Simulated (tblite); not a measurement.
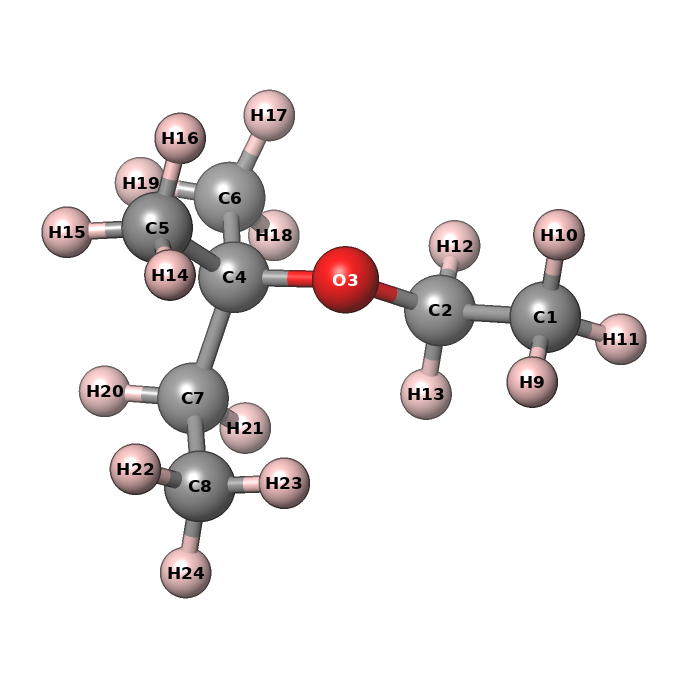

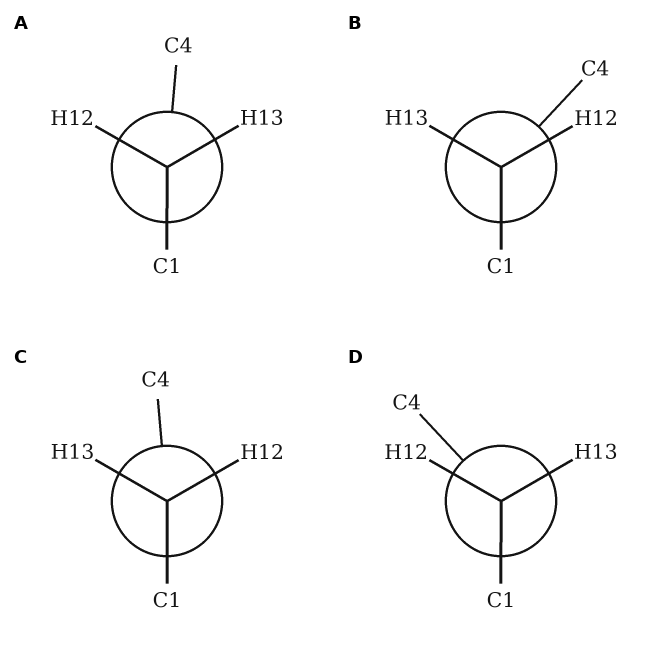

Atoms fade into the background with distance from the viewer. Bonds that would overlap in a projection are set slightly apart. Computed geometry: GFN2-xTB optimisation. A GFN2-xTB frequency run at this geometry shows a minimum.

> Which Newman projection shows the view along C2–O3, with C2 in front?

A. The torsion angle C1–C2–O3–C4 is −175°, antiperiplanar (anti).

Cost: the GFN2-xTB harmonic vibrations run behind this (24 atoms in its input) took 1.2 s (wall time) on one thread of Intel Xeon Platinum 8488C, with a peak memory of 0.18 GiB. The host was shared with other jobs.
